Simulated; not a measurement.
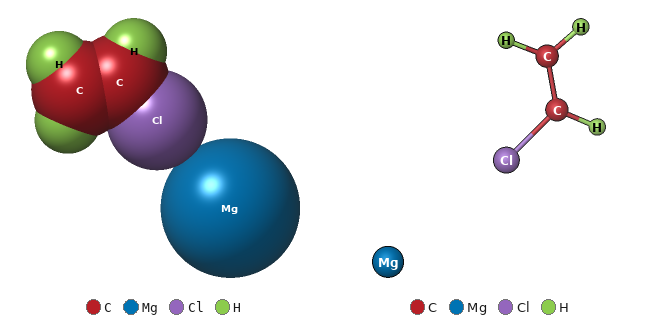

Two views of one molecule.

The computed structure is the end point of a PBE0-D4/def2-TZVP optimisation. No frequency run is at hand to confirm it as a minimum.

Question: Which formula does it have?

Answer: C2H3ClMg, 7 atoms: 2 carbon, 3 hydrogen, 1 chlorine and 1 magnesium. Judged by distances it falls into 2 fragments: C2H3Cl, Mg.

Question: Count the bonded pairs by element.

Answer: 3 C–H, 1 C–C, 1 C–Cl. Sticks follow a distance rule.

Cost: the PBE0-D4/def2-TZVP run behind this (7 atoms in its input) took 41 s (wall time) on 2 threads of Arm Neoverse V1. The host was shared, and the program was a development build.
